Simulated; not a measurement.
# 2H-WSeTe bilayer, 2H (AA'): how its atoms lie

2H-WSeTe bilayer, 2H (AA'); a = 3.392 Å in the plane. Cell and atoms were relaxed with PBE with D3(BJ) dispersion.

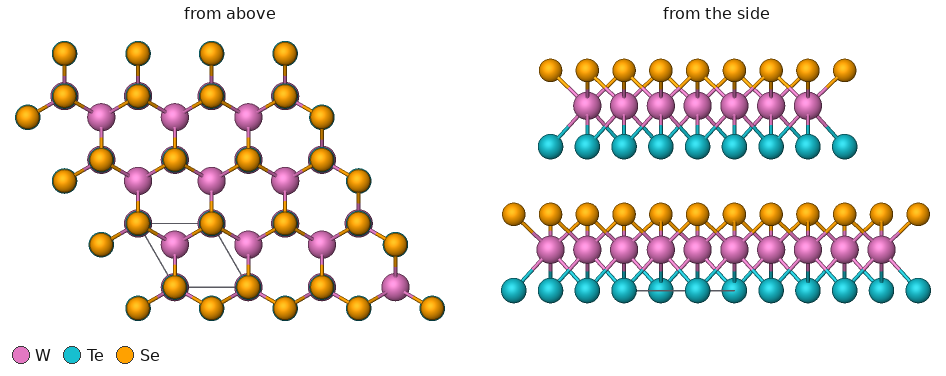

Two layers lie on one another. The gap between them, from the highest nuclei of one to the lowest of the next, measures 3.12 Å, and no bonds cross it. The closest atoms on its two sides are 3.69 Å apart. Around each W lie three Se and three Te, at the corners of a distorted trigonal prism, 2.55–2.72 Å away. Seen from above, the lower neighbours of W hide right under the upper ones, as in any trigonal prism that stands upright.

Measured cost: 2.7 min on 4 threads of Arm Neoverse V1, shared host (cell relaxation, PBE-D3(BJ), TeWSe, 6 atoms, k-mesh 12×12×1, cutoff 420 eV).
